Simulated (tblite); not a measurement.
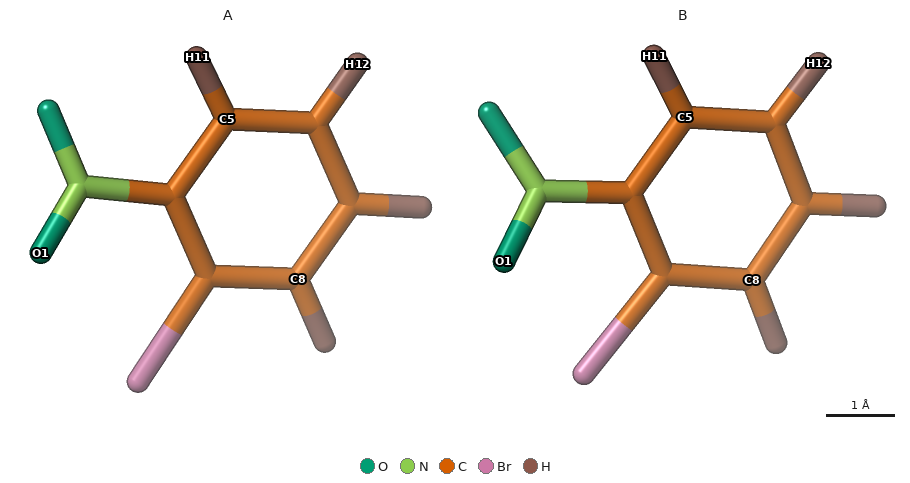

Two geometries of C$_{6}$H$_{4}$BrNO$_{2}$, drawn at one scale. One is the start of a relaxation, the other its converged end. A stick model, seen at a tilt.

All numbers below come from GFN2-xTB geometry optimisation, gas phase (tblite 0.8.0). 

> Which of the two is the end point?

Structure A is the relaxed one. The energy falls by 0.996 eV in 46 geometry steps. The largest move after the best rigid fit is that of an O atom, 0.26 Å. By element the largest moves are O 0.26 Å, Br 0.20 Å, N 0.11 Å, H 0.09 Å, C 0.07 Å. Among the contacts that change: Br–O 2.503 → 2.824 Å, N–O 1.378 → 1.212 Å, N–O 1.263 → 1.209 Å, C–N 1.418 → 1.445 Å. Bond angles that change, for instance: N–C–C 117.0° → 122.9°, C–C–Br 118.3° → 123.0°, O–N–O 120.8° → 125.1°.
